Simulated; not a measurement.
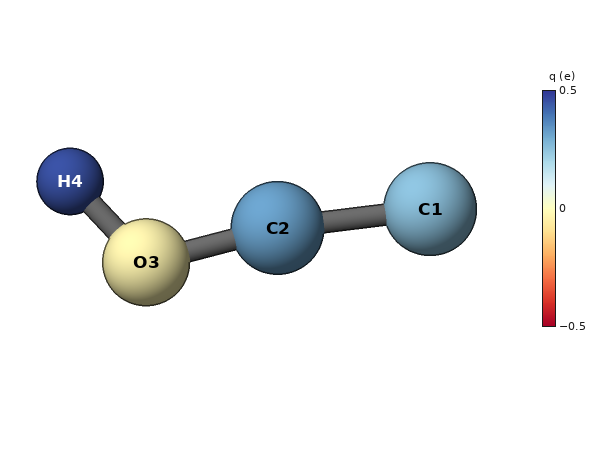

Atoms are coloured by their Mulliken charges. State: charge +1, singlet. The computed structure is the end point of a PBE0-D4/def2-TZVP optimisation. No frequency run is at hand to confirm it as a minimum. Method: RKS PBE0-D4/def2-TZVP.

Question: Which atom carries the highest charge (most positive or least negative)?

Answer: H4 (0.45 e).

Question: And the lowest?

Answer: O3 (−0.03 e).

List the Mulliken charges.

| atom | value (e) |
| --- | --- |
| C1 | 0.26 |
| C2 | 0.32 |
| O3 | −0.03 |
| H4 | 0.45 |

Mulliken values depend strongly on the basis set and can even reverse the polarity of a bond.

Run time: the PBE0-D4/def2-TZVP run behind this (4 atoms in its input) took 13 s on 2 threads of Arm Neoverse V1. The host was shared, and the program was a development build.
